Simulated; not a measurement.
# Thickness series of a Mo/GaN/Mo junction, part 6 of 7

Wanted: T(E), the conductance and its decay constant for Mo/GaN/Mo. Both electrodes are Mo bcc(001); the barrier is GaN zinc blende(001) (N and N faces). In the first transport cell, after relaxation, the nearest pair of electrode and barrier is Mo–N at 2.35 Å, along the normal, at the lower face and Mo–N at 2.35 Å, along the normal, at the upper one. All share a net of side 3.217 Å, which strains the lower electrode by +2.1 % and the barrier by +0.0 %, against typed lattice constants near PBE's. The first steps treat the bulk electrodes alone.

PBE DFT, plane waves, PAW files (the session's first sound run).

So far, transmission at the Fermi level (a spin, zone mean): step 4 (T(E) of the junction) 0.0486; step 6 (conductance on a fine mesh, atomic planes in the barrier 7, gap between the …) 0.0384; step 7 (conductance on a fine mesh, 31 atoms) 0.0362; step 8 (conductance, atomic planes in the barrier 11, gap between the electrodes 13.75 Å) 0.0173; step 9 (conductance, atomic planes in the barrier 13, gap between the electrodes 16.02 Å) 0.0126.

## 11. Conductance on a fine mesh, atomic planes in the barrier 19, gap between the electrodes 22.85 Å

Level of this step: PBE DFT, plane waves, PAW files; ballistic transmission by layer matching between semi-infinite leads.

System of this step: Mo/GaN/Mo. The cell holds 41 atoms: 22 Mo, 10 N and 9 Ga. Its edges and angles: a = 3.217 Å, b = 3.217 Å, c = 67.701 Å, α = 90.0°, β = 90.0°, γ = 90.0°. Regions: left electrode, 11 atoms (11 Mo); barrier, 19 atoms (10 N and 9 Ga); right electrode, 11 atoms (11 Mo). Vacuum lies along c.

Barrier layers are added or taken out in the middle, and the relaxed faces stay.

input.yaml reads:

```yaml
crystal:
  lattice:
    - [3.217, 0.0, 0.0]
    - [0.0, 3.217, 0.0]
    - [0.0, 0.0, 67.7005185561]
  atoms:
    - { symbol: Mo, position: [0.0, 0.0, 0.1033965492] }
    - { symbol: Mo, position: [0.5, 0.5, 0.1264628694] }
    - { symbol: Mo, position: [0.0, 0.0, 0.1495291896] }
    - { symbol: Mo, position: [0.5, 0.5, 0.1725955098] }
    - { symbol: Mo, position: [0.0, 0.0, 0.19566183] }
    - { symbol: Mo, position: [0.5, 0.5, 0.2187281502] }
    - { symbol: Mo, position: [0.0, 0.0, 0.2417944704] }
    - { symbol: Mo, position: [0.5, 0.5, 0.2648607906] }
    - { symbol: Mo, position: [0.0, 0.0, 0.2879271108] }
    - { symbol: Mo, position: [0.5, 0.5, 0.310993431] }
    - { symbol: Mo, position: [0.0, 0.0, 0.3312761777] }
    - { symbol: "N", position: [0.5, 0.5, 0.345742716] }
    - { symbol: Ga, position: [0.5, 0.0, 0.3650163662] }
    - { symbol: "N", position: [0.0, 0.0, 0.3823187934] }
    - { symbol: Ga, position: [0.0, 0.5, 0.3992543427] }
    - { symbol: "N", position: [0.5, 0.5, 0.4160452879] }
    - { symbol: Ga, position: [0.5, 0.0, 0.4328362317] }
    - { symbol: "N", position: [0.0, 0.0, 0.4496271769] }
    - { symbol: Ga, position: [0.0, 0.5, 0.4664181207] }
    - { symbol: "N", position: [0.5, 0.5, 0.4832090659] }
    - { symbol: Ga, position: [0.5, 0.0, 0.5000000097] }
    - { symbol: "N", position: [0.0, 0.0, 0.5167909549] }
    - { symbol: Ga, position: [0.0, 0.5, 0.5335818987] }
    - { symbol: "N", position: [0.5, 0.5, 0.5503728439] }
    - { symbol: Ga, position: [0.5, 0.0, 0.5671637878] }
    - { symbol: "N", position: [0.0, 0.0, 0.5839547329] }
    - { symbol: Ga, position: [0.0, 0.5, 0.6007456768] }
    - { symbol: "N", position: [0.5, 0.5, 0.617681224] }
    - { symbol: Ga, position: [0.5, 0.0, 0.6349836485] }
    - { symbol: "N", position: [0.0, 0.0, 0.6542572966] }
    - { symbol: Mo, position: [0.5, 0.5, 0.6687238283] }
    - { symbol: Mo, position: [0.0, 0.0, 0.689006569] }
    - { symbol: Mo, position: [0.5, 0.5, 0.7120728892] }
    - { symbol: Mo, position: [0.0, 0.0, 0.7351392094] }
    - { symbol: Mo, position: [0.5, 0.5, 0.7582055296] }
    - { symbol: Mo, position: [0.0, 0.0, 0.7812718498] }
    - { symbol: Mo, position: [0.5, 0.5, 0.80433817] }
    - { symbol: Mo, position: [0.0, 0.0, 0.8274044902] }
    - { symbol: Mo, position: [0.5, 0.5, 0.8504708104] }
    - { symbol: Mo, position: [0.0, 0.0, 0.8735371306] }
    - { symbol: Mo, position: [0.5, 0.5, 0.8966034508] }
kpoints:
  mp_grid: { grid: [8, 8, 1] }
scf:
  occupations: { method: fermi_dirac, width: 0.1 }
  max_iter: 150
hamiltonian:
  xc: pbe
output:
  transmission:
    kmesh: [26, 26]
    e_range: [-0.26, 0.27]
    de: 0.0375
    leads: [[4, 5], [35, 36]]
```

Command:

```bash
$ dft run input.yaml --threads 8 --pin off --max-ram 24576MiB --backend cpu --events-out ev --progress --plain --runs-dir out
```

Numbers of over 12 decimals in the logs are rounded to 6 here.

Output:

```text
[...]
Crystal: 41 atoms, lattice volume = 700.639 Å³
Basis set: ecut = 420 eV, 13683 PW (Γ)
Bands: 285, of which v1, the nominal top of the filled ones, is band 238 counted from 1 (237 counted from 0)
Symmetry: 8 space group operations
[...]
k-points: 15 of 64
[...]
channels       : 1.642012e0 a spin
[...]
slowest decay  : 0.0085 /Å at (0.3846, 0.3846)
[...]
filled         : 45.4 meV under the level at which it is neutral
    channels       : 1.612426e0 a spin
[...]
slowest decay  : 0.0213 /Å at (0.1923, 0.4615)
  junction   : crystal 0 to crystal 1, 14.73 to 52.81 Å
    transmission   : 3.998625e-3 a spin
[...]
resistance     : 2.0901e-1 Ω µm² beyond half of each lead's own
[key lines of the parts left out:]
SCF converged after 11 iterations
Free energy (F): -146918.884591 eV
Fermi energy:    13.137027 eV
```

Run time: 6.1 min. Hardware: 8 threads of Arm Neoverse V2, shared host; peak memory 7.7 GiB.

One spin. Transmission, zone mean against energy, zero at the Fermi level:

```
energy (eV)  transmission, zone mean
     -0.260                  0.00195
     -0.223                  0.00274
     -0.185                  0.00701
     -0.147                  0.00518
     -0.110                   0.0108
     -0.072                   0.0114
     -0.035                  0.00549
      0.003                  0.00400
      0.040                  0.00585
      0.077                   0.0107
      0.115                   0.0240
      0.152                   0.0253
      0.190                   0.0240
      0.228                   0.0299
      0.265                   0.0409
```

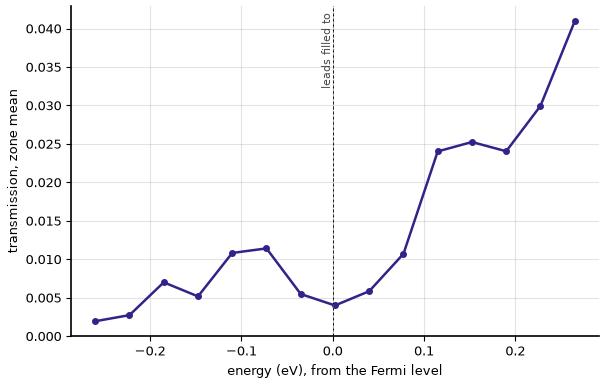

Transmission, zone mean, plotted against energy.

G = 4.8e12 S/m² (1/G = 0.210 Ω µm²), 0.57 times the step before of this kind, a change inside the error estimates. The largest error estimate is 119 %, from the leads' potential steps. In the worse lead the potential repeats within 48 meV, which the program flags as too much for a lead, so G carries that doubt.

## 12. Conductance, atomic planes in the barrier 21, gap between the electrodes 25.12 Å

System of this step: Mo/GaN/Mo. The cell holds 43 atoms: 22 Mo, 11 N and 10 Ga. Cell: a = 3.217 Å, b = 3.217 Å, c = 69.974 Å, α = 90.0°, β = 90.0°, γ = 90.0°. Regions: left electrode, 11 atoms (11 Mo); barrier, 21 atoms (11 N and 10 Ga); right electrode, 11 atoms (11 Mo). Vacuum lies along c.

Barrier layers are added or taken out in the middle, and the relaxed faces stay.

input.yaml reads:

```yaml
crystal:
  lattice:
    - [3.217, 0.0, 0.0]
    - [0.0, 3.217, 0.0]
    - [0.0, 0.0, 69.9740298557]
  atoms:
    - { symbol: Mo, position: [0.0, 0.0, 0.100037114] }
    - { symbol: Mo, position: [0.5, 0.5, 0.1223539913] }
    - { symbol: Mo, position: [0.0, 0.0, 0.1446708686] }
    - { symbol: Mo, position: [0.5, 0.5, 0.1669877459] }
    - { symbol: Mo, position: [0.0, 0.0, 0.1893046232] }
    - { symbol: Mo, position: [0.5, 0.5, 0.2116215005] }
    - { symbol: Mo, position: [0.0, 0.0, 0.2339383778] }
    - { symbol: Mo, position: [0.5, 0.5, 0.2562552551] }
    - { symbol: Mo, position: [0.0, 0.0, 0.2785721324] }
    - { symbol: Mo, position: [0.5, 0.5, 0.3008890097] }
    - { symbol: Mo, position: [0.0, 0.0, 0.320512754] }
    - { symbol: "N", position: [0.5, 0.5, 0.334509263] }
    - { symbol: Ga, position: [0.5, 0.0, 0.3531566972] }
    - { symbol: "N", position: [0.0, 0.0, 0.3698969549] }
    - { symbol: Ga, position: [0.0, 0.5, 0.3862822549] }
    - { symbol: "N", position: [0.5, 0.5, 0.402527649] }
    - { symbol: Ga, position: [0.5, 0.0, 0.4187730419] }
    - { symbol: "N", position: [0.0, 0.0, 0.435018436] }
    - { symbol: Ga, position: [0.0, 0.5, 0.4512638289] }
    - { symbol: "N", position: [0.5, 0.5, 0.467509223] }
    - { symbol: Ga, position: [0.5, 0.0, 0.4837546159] }
    - { symbol: "N", position: [0.0, 0.0, 0.50000001] }
    - { symbol: Ga, position: [0.0, 0.5, 0.5162454029] }
    - { symbol: "N", position: [0.5, 0.5, 0.532490797] }
    - { symbol: Ga, position: [0.5, 0.0, 0.5487361899] }
    - { symbol: "N", position: [0.0, 0.0, 0.564981584] }
    - { symbol: Ga, position: [0.0, 0.5, 0.5812269769] }
    - { symbol: "N", position: [0.5, 0.5, 0.597472371] }
    - { symbol: Ga, position: [0.5, 0.0, 0.6137177639] }
    - { symbol: "N", position: [0.0, 0.0, 0.6301030619] }
    - { symbol: Ga, position: [0.0, 0.5, 0.646843317] }
    - { symbol: "N", position: [0.5, 0.5, 0.6654907492] }
    - { symbol: Mo, position: [0.0, 0.0, 0.6794872518] }
    - { symbol: Mo, position: [0.5, 0.5, 0.6991109903] }
    - { symbol: Mo, position: [0.0, 0.0, 0.7214278676] }
    - { symbol: Mo, position: [0.5, 0.5, 0.7437447449] }
    - { symbol: Mo, position: [0.0, 0.0, 0.7660616222] }
    - { symbol: Mo, position: [0.5, 0.5, 0.7883784995] }
    - { symbol: Mo, position: [0.0, 0.0, 0.8106953768] }
    - { symbol: Mo, position: [0.5, 0.5, 0.8330122541] }
    - { symbol: Mo, position: [0.0, 0.0, 0.8553291314] }
    - { symbol: Mo, position: [0.5, 0.5, 0.8776460087] }
    - { symbol: Mo, position: [0.0, 0.0, 0.899962886] }
kpoints:
  mp_grid: { grid: [8, 8, 1] }
scf:
  occupations: { method: fermi_dirac, width: 0.1 }
  max_iter: 150
hamiltonian:
  xc: pbe
output:
  transmission:
    kmesh: [26, 26]
    e_range: [-0.26, 0.27]
    de: 0.0375
    leads: [[4, 5], [37, 38]]
```

Output:

```text
[...]
Crystal: 43 atoms, lattice volume = 724.167 Å³
Basis set: ecut = 420 eV, 14153 PW (Γ)
Bands: 296, of which v1, the nominal top of the filled ones, is band 247 counted from 1 (246 counted from 0)
Symmetry: 8 space group operations
[...]
k-points: 15 of 64
[...]
channels       : 1.642012e0 a spin
[...]
slowest decay  : 0.0088 /Å at (0.3846, 0.3846)
[...]
filled         : 45.4 meV under the level at which it is neutral
    channels       : 1.612426e0 a spin
[...]
slowest decay  : 0.0212 /Å at (0.1923, 0.4615)
  junction   : crystal 0 to crystal 1, 14.73 to 55.08 Å
    transmission   : 2.518603e-3 a spin
[...]
resistance     : 3.0496e-1 Ω µm² beyond half of each lead's own
[key lines of the parts left out:]
SCF converged after 12 iterations
Free energy (F): -151086.793700 eV
Fermi energy:    13.070176 eV
```

The job ended after 6.9 min (8 threads; peak memory 8.1 GiB).

One spin. The transmission, zone mean by energy, zero at the Fermi level:

| energy (eV) | transmission, zone mean |
| --- | --- |
| -0.260 | 0.00620 |
| -0.223 | 0.00260 |
| -0.185 | 0.00361 |
| -0.147 | 0.00214 |
| -0.110 | 0.00987 |
| -0.072 | 0.00797 |
| -0.035 | 0.00344 |
| 0.003 | 0.00252 |
| 0.040 | 0.00398 |
| 0.077 | 0.00855 |
| 0.115 | 0.0241 |
| 0.152 | 0.0231 |
| 0.190 | 0.0240 |
| 0.228 | 0.0305 |
| 0.265 | 0.0356 |

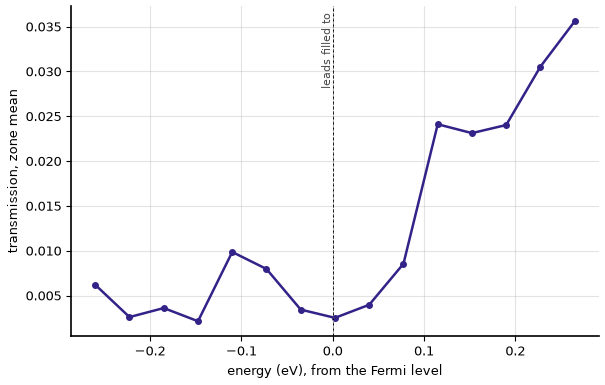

Transmission, zone mean against energy.

G = 3.3e12 S/m² (1/G = 0.306 Ω µm²), 0.69 times the step before of this kind, a change inside the error estimates. The largest error estimate is 154 %, from the leads' potential steps. In the worse lead the potential repeats within 48 meV, which the program flags as too much for a lead, so G carries that doubt.

## 13. Comparing the runs

Times are for 8 threads of Arm Neoverse V2, shared host. The runs compared:

```csv
no.,gap between the electrodes (Å),junction conductance (S/m²),resistance-area product beyond the leads (Ω um²),time,memory (GiB)
1,6.93,4.42e13,0.02178,4.2 min,5.1
2,9.2,2.55e13,0.03840,4.5 min,5.0
3,11.48,2.20e13,0.04462,4.9 min,5.3
4,13.75,1.42e13,0.06945,4.9 min,5.8
5,16.02,1.13e13,0.08781,5.4 min,6.2
6,18.3,8.35e12,0.1190,5.5 min,6.7
7,22.85,4.77e12,0.2090,6.1 min,7.7
8,25.12,3.27e12,0.3050,6.9 min,8.1
```

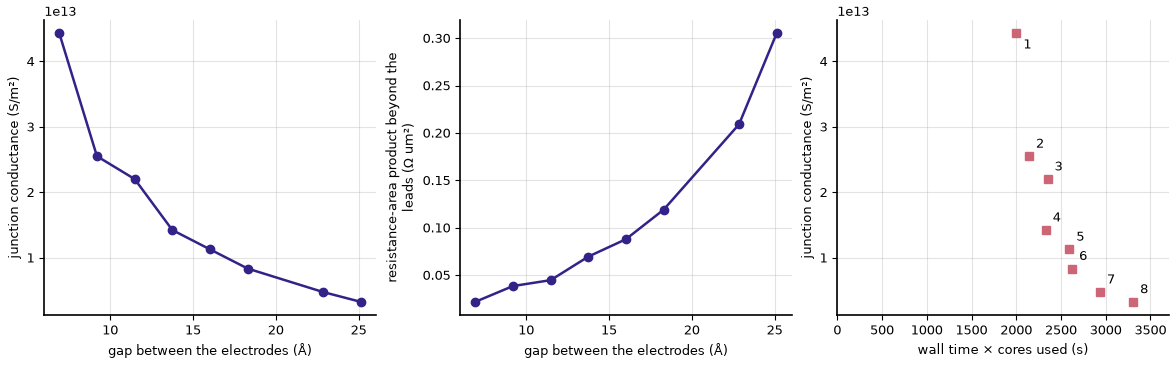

The series as plots; the last panel sets the first result against cost, with the runs numbered as in the table.

The runs together. Table of transmission, zone mean by energy, zero at the Fermi level:

```
energy (eV)    6.93     9.2    13.75    16.02    22.85    25.12
     -0.260  0.0718  0.0281  0.00355  0.00378  0.00195  0.00620
     -0.223  0.0661  0.0147   0.0110  0.00296  0.00274  0.00260
     -0.185  0.0747  0.0218  0.00448  0.00932  0.00701  0.00361
     -0.147  0.0568  0.0135  0.00347  0.00631  0.00518  0.00214
     -0.110  0.0560  0.0151  0.00555   0.0117   0.0108  0.00987
     -0.072  0.0629  0.0198   0.0153   0.0162   0.0114  0.00797
     -0.035  0.0593  0.0306   0.0220   0.0164  0.00549  0.00344
      0.003  0.0622  0.0384   0.0173   0.0126  0.00400  0.00252
      0.040  0.0503  0.0360   0.0189   0.0147  0.00585  0.00398
      0.077  0.0571  0.0383   0.0232   0.0203   0.0107  0.00855
      0.115  0.0657  0.0668   0.0293   0.0265   0.0240   0.0241
      0.152  0.0806  0.0748   0.0378   0.0381   0.0253   0.0231
      0.190  0.0847  0.0552   0.0448   0.0444   0.0240   0.0240
      0.228  0.0876  0.0512   0.0410   0.0449   0.0299   0.0305
      0.265  0.0819  0.0460   0.0209   0.0308   0.0409   0.0356
```

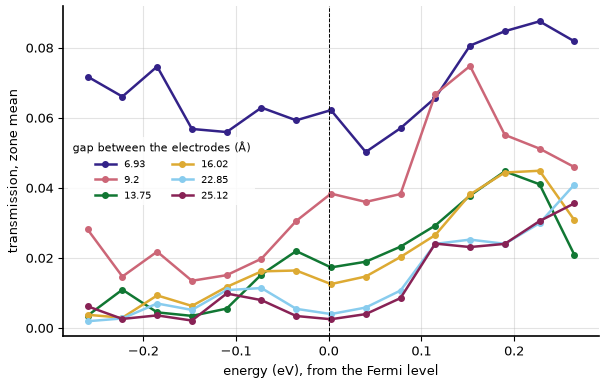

Transmission, zone mean, plotted against energy.

## 14. Fit against thickness

This step: Fit of the logarithm of the conductance against the barrier's thickness, from PBE DFT, plane waves, PAW files.

No new run: the logarithm is fitted against the thickness.

Numbers from this step:

- decay constant of the conductance: 0.14 Å⁻¹
- r.m.s. misfit of ln G: 0.07

From the end points alone, β = ln(4.42e+13 / 3.27e+12) / 18.19 Å = 2.60 / 18.19 Å = 0.14 Å⁻¹. One end point carries an error estimate of 154 %; a factor of 2.5 on it would move β by 0.05 Å⁻¹.

[end of part 6 of 7]

[Logs are printed without paths, hosts, clocks, repeated set-up lines and the standing remarks that a program may print on its own settings, such as how far it seeks lower states.]

[Hosts, paths, dates, database ids (printed as entryN), source tags and the programs' standing remarks are cut or masked in the printed files.]
